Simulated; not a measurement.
# Transmission over the surface Brillouin zone: Σ5(310) grain boundary in bcc W with Re (substitutional)

Electrons pass Σ5(310) grain boundary in bcc W with Re (substitutional) along the stacking direction (PBE). Each point is one wave vector in the plane, which is kept on the way through; one spin is counted, at the Fermi level. The mesh has 20 × 20 points. Spin–orbit coupling is left out. The cell repeats in the plane, so there is one such atom to every 16 Å².

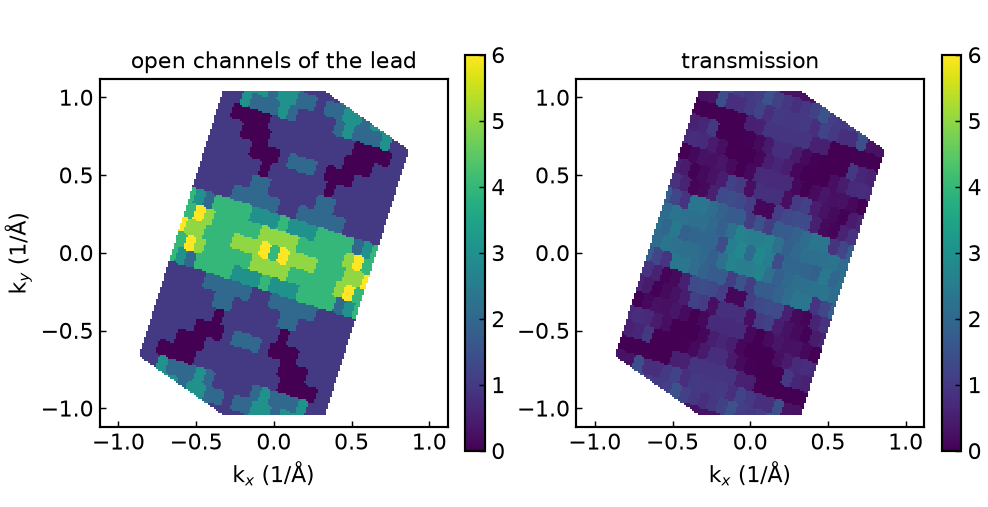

Averaged over the zone the lead offers 1.90 channels a cell and 0.90 passes, 47 %. Over 11 % of the zone the lead has no channel at this energy, so nothing can pass there.

Unless a measurement is named, the values are calculated.

Cost of the run (SCF and transmission, PBE, ReW42, 43 atoms, k-mesh 8×8×1, cutoff 420 eV): 17 min of wall time on 4 threads of Arm Neoverse V1, shared host.
